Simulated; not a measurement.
# Stretching a chain: linear Ta chain

Runs of a linear Ta chain, by RPBE; each point is a run of its own. Spin–orbit coupling is left out.

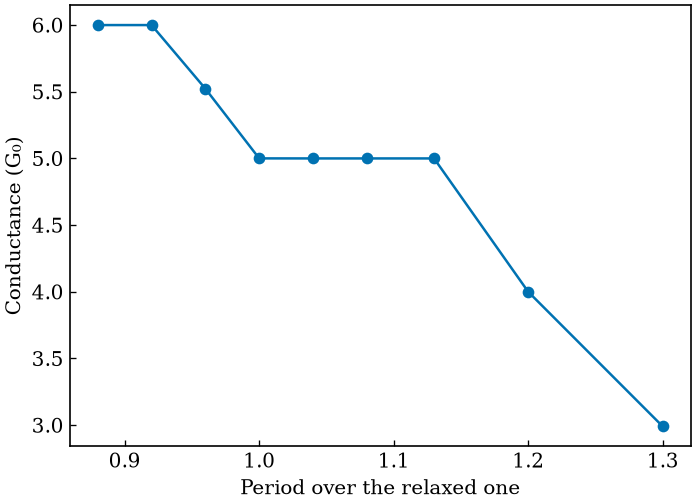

At the relaxed period the conductance is 5.00 G₀; squeezed to 0.88 of it the chain has 6.00 and drawn out to 1.30 it has 2.99. The sizes of the chain's magnetic moments add up to 0.0 μB a cell at 0.88 and 3.7 at 1.3. They change most between 1.13 and 1.2, from 1.6 to 2.8 μB, where the conductance goes from 5.00 to 4.00 G₀; runs started from other moments may change elsewhere. The atoms stay evenly spaced along the axis here, where a real chain might bend, pair up or break. The values count the open channels of a perfect chain, without contacts. Thermal smearing or an odd number of channels over both spins keeps some of them from being whole numbers.

Values given without a source come from calculations.

Wall times in the study that this comes from, which may hold more runs than are used here (SCF and transmission, RPBE, spin-polarised, Ta, 1 atom, cutoff 420 eV), all on 4 threads of Intel Xeon 6975P-C (Granite Rapids), shared host:

| k-mesh | wall time |
| --- | --- |
| 1×1×38 | 19 s |
| 1×1×36 | 15 s |
| 1×1×35 | 18 s |
| 1×1×33 | 21 s |
| 1×1×32 | 19 s |
| 1×1×31 | 18 s |
| 1×1×29 | 15 s |
| 1×1×28 | 12 s |
| 1×1×26 | 13 s |
